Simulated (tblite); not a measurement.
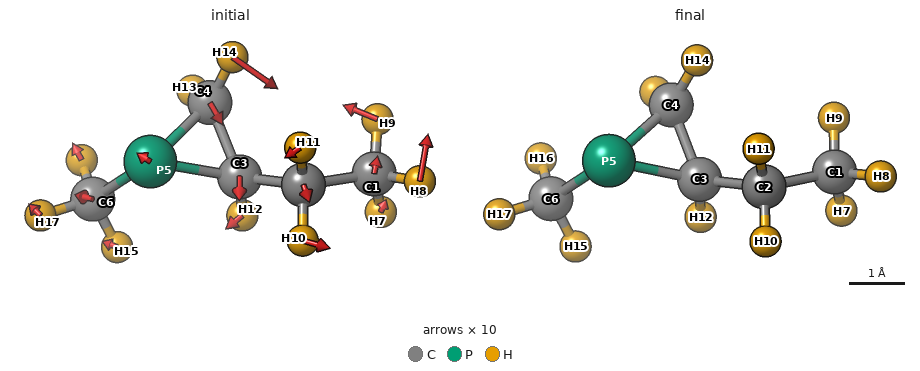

The structure of C5H11P before (left) and after (right) a relaxation, at one scale. The red arrows give the displacements, 10 times their true length.

The picture is a ball-and-stick view, seen from a free direction.

Method: tblite 0.8.0, GFN2-xTB geometry optimisation, gas phase. 

Q: What changed between the two?

A: The atom that moves furthest after the best rigid fit is H14 (0.10 Å). Largest moves by element: H 0.10 Å, C 0.06 Å, P 0.03 Å. Some distances before and after: P5–C6 1.830 → 1.867 Å, C3–P5 1.830 → 1.856 Å, C1–C2 1.509 → 1.527 Å, C2–H10 1.109 → 1.093 Å. Bond angles that change, for instance: C4–C3–H12 119.0° → 116.0°, C3–C2–H11 112.0° → 109.3°, H15–C6–H16 107.3° → 109.8°. Over 46 geometry steps the energy falls by 5.73 kJ/mol.
